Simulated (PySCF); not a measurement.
# C$_{6}$H$_{11}$OSi (SMILES C=C(O[SiH2])C1CCC1) (doublet): what the fields show

```xyz
19

C     0.7783   -1.5612   -1.5475
C     0.9074   -0.7441   -0.5056
O     2.1327   -0.2823   -0.1864
Si    2.8333    0.4689    1.0752
C    -0.2005   -0.2441    0.3690
C    -1.6499   -0.7126    0.1600
C    -2.1206    0.7447    0.2694
C    -0.6661    1.2095    0.1200
H     1.6402   -1.8567   -2.1178
H    -0.1703   -1.9557   -1.8525
H     2.1580    1.6988    1.4717
H     4.1893    0.5873    0.5814
H     0.1188   -0.3764    1.4092
H    -1.8236   -1.1268   -0.8287
H    -2.0342   -1.4038    0.9068
H    -2.5358    0.9800    1.2473
H    -2.8128    1.0829   -0.4986
H    -0.3221    1.9581    0.8307
H    -0.4319    1.5426   -0.8897
```

Geometry: GFN2-xTB.

Computed with UKS B3LYP, pcH-1 on C H O Si, non-relativistic, mean-field spin-orbit, GIAO in PySCF.

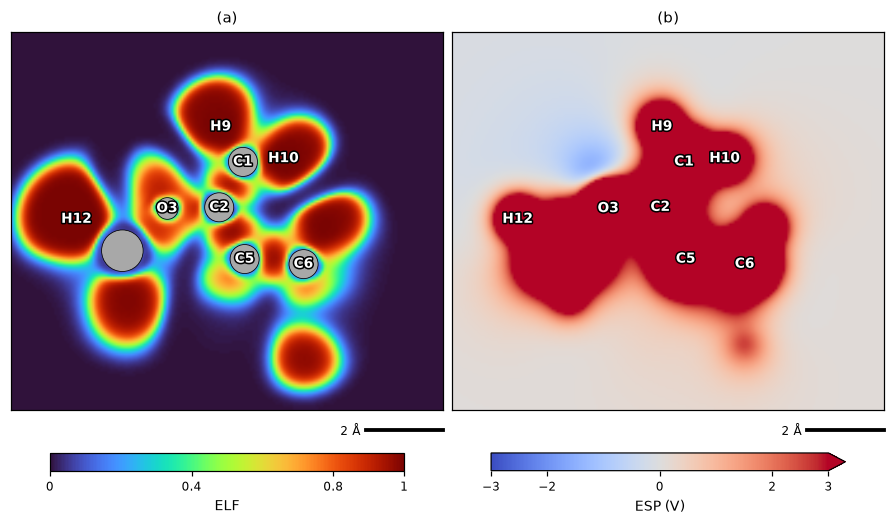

Figure 1. (a) electron localisation function; (b) molecular electrostatic potential on the plane of atoms O3, C2 and C5. Grey discs cover the atomic cores in the ELF map.

> What does the map show?

Atoms in the plane: C, O and H.
C–C (1.33 Å): the ELF peaks at about 0.95 between the atoms (a multiple bond).
C–O (1.35 Å): the ELF peaks at about 0.90 between the atoms; a shared but strongly polarised pair.
C–H (1.07 Å): the ELF climbs to about 1 towards the hydrogen, as it does in any bond to H (a covalent bond by its length).
C–C (1.50 Å): the ELF peaks at about 0.95 between the atoms, as expected for localised, covalent bonding.
C–C (1.54 Å): the ELF peaks at about 0.95 between the atoms; localised, covalent bonding.
The ELF also peaks beside O3, away from the bonds: non-bonding electrons, paired or unpaired.
In this plane, outside the dense part of the molecule, the potential is most negative (−1.4 V) near O3.

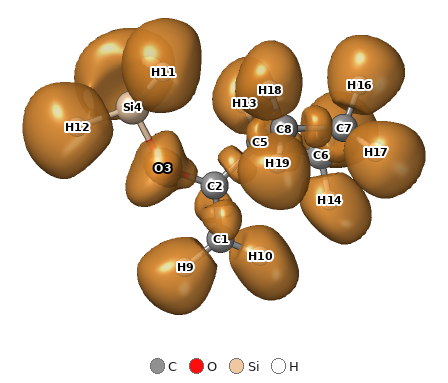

Figure 2. Isosurface of the ELF at 0.75 (orange), seen at a tilt. Only the valence region is drawn (cores and ρ < 0.01 e/Å³ removed).

> Where are the electrons localised?

At this value the surface marks out six regions between bonded C–C atoms (shared pairs), nine regions around hydrogen nuclei, one region on O in which the atom's valence shell and bonds are merged and one joined region spread over several atoms (H, Si), in which their bonds and any lone pairs are merged.

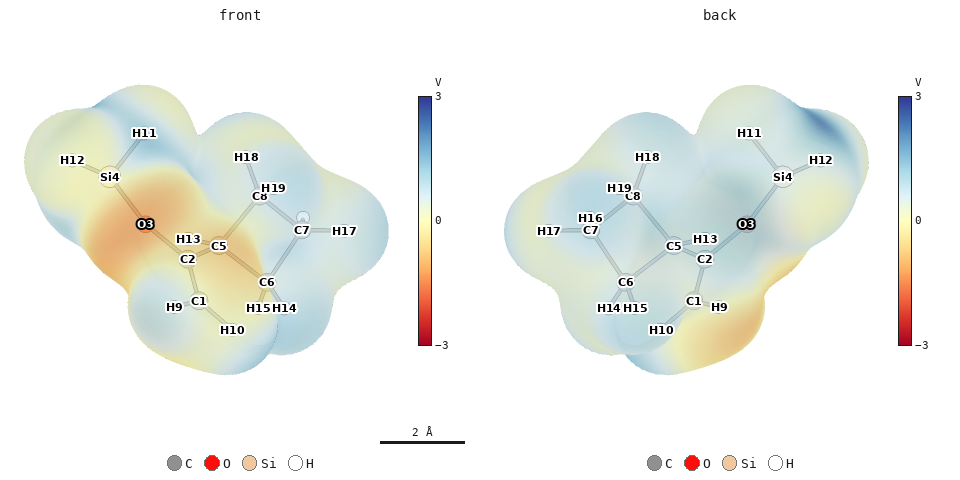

Figure 3. The electrostatic potential painted on the density surface at 0.004 e/bohr³, seen from the front and from behind; red is negative and blue positive.

> Where is the surface potential most negative and most positive?

The most negative region (about −1.2 V, or −28 kcal/mol for a unit charge) lies over O3, the most positive (about +2.1 V, or +48 kcal/mol for a unit charge) over Si4. O3 is a likely acceptor of a hydrogen bond.

The PySCF run behind this (19 atoms in its input) took 1.8 min of wall time on one thread of Arm Neoverse V2, with a peak memory of 1.1 GiB. The host was shared with other jobs.
